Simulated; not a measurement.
# C₂H₆BKO: what the fields show

```xyz
11

C     0.6796    0.2612    0.1733
C    -0.4275   -1.9854   -0.9219
B    -0.1121   -1.1548    0.4218
K     0.0896   -0.2510    3.4849
O    -0.4520   -1.5620    1.6226
H     0.1693    0.8909   -0.5784
H     1.6924    0.0769   -0.2321
H     0.8154    0.9021    1.0730
H    -0.8475   -2.9797   -0.6992
H    -1.1584   -1.4432   -1.5527
H     0.4698   -2.1188   -1.5552
```

Geometry: B3LYP-D3(BJ)/def2-SVP.

These are results of an electronic-structure code, isolated molecule in a Gaussian basis; Kohn-Sham density functional theory, functional PBE0, not measurements.

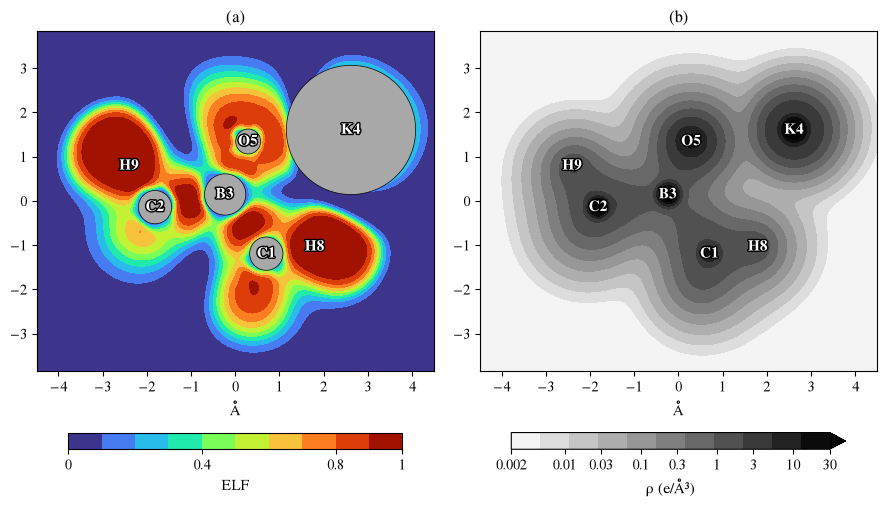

Figure 1. (a) ELF; (b) electron density on the plane of atoms B3, C2 and H9. Grey discs cover the atomic cores in the ELF map.

What does the map show?

Answer. The section cuts through C, B, K, O and H sites. B–O (1.31 Å): ρ is about 2.4 e/Å³ halfway; the ELF peaks at about 0.85 between the atoms, as expected for a short, strongly polar bond. C–B (1.61 Å): ρ at the midpoint is about 1.3 e/Å³; the ELF peaks at about 1 between the atoms; a covalent bond. K–O (2.34 Å): the density is about 0.29 e/Å³ at the midpoint; the ELF is about 0.10 at the midpoint (a largely ionic contact). K–B (3.20 Å): the density is about 0.32 e/Å³ at the midpoint; the ELF is about 0.50 at the midpoint. C–K (3.40 Å): the density is about 0.05 e/Å³ at the midpoint; the ELF is about 0 at the midpoint.

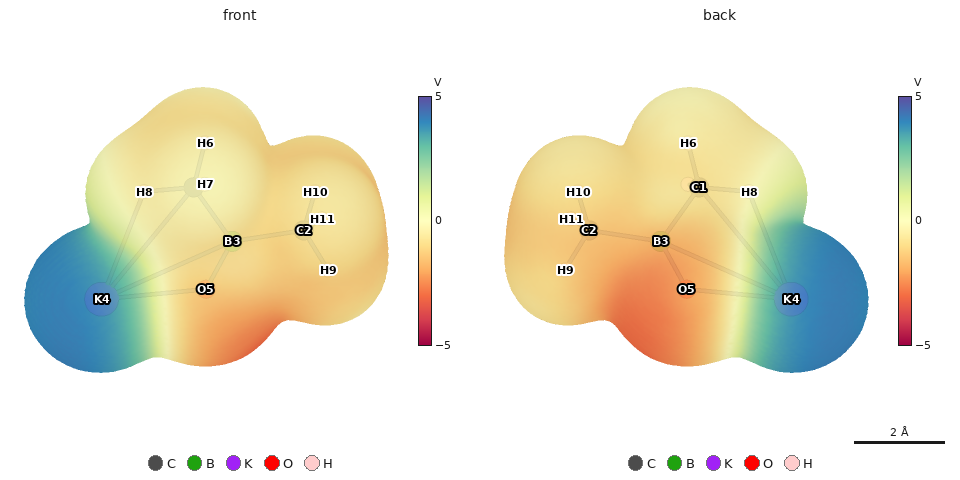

Figure 2. The molecular electrostatic potential painted on the density surface at 0.002 e/bohr³, seen from the front and from behind; the colour scale runs from red (negative) to blue (positive).

Where is the surface potential most negative and most positive?

Answer. The most negative region (about −3.0 V) lies over O5, the most positive (about +4.1 V) over K4. O5 is a likely acceptor of a hydrogen bond.

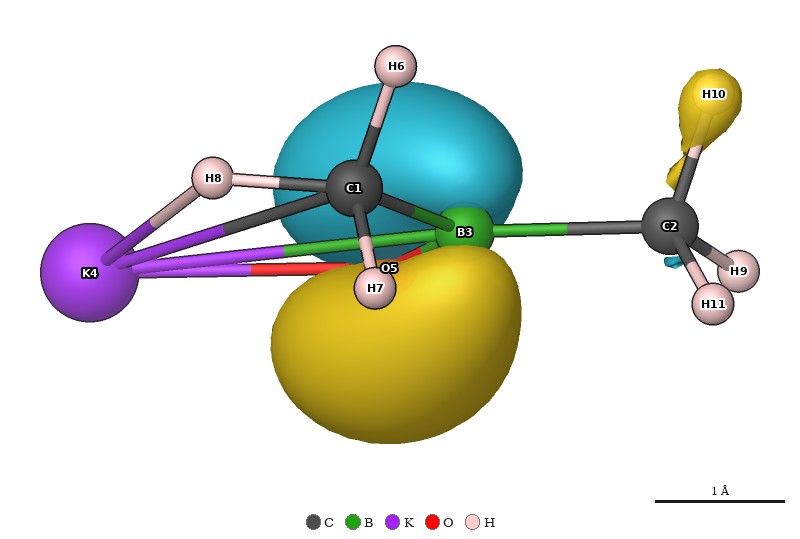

Figure 3. The HOMO−1 at ±0.15 Å⁻³ᐟ² (yellow and cyan are the two phases), seen from one side.

Describe this orbital and give its energy.

Answer. It lies mainly on O5 (about 70 %) and B3 (about 15 %). Its energy is −6.83 eV.

Run time: the run behind this (11 atoms in its input) took 21 s of wall time on 2 threads of AMD EPYC (Zen 3). Launch command: `dft run input.yaml --threads 2 --pin off --max-ram 4350MiB --events-out events.jsonl --progress --plain --runs-dir runs`. The host was shared with other jobs. The program was a development build.
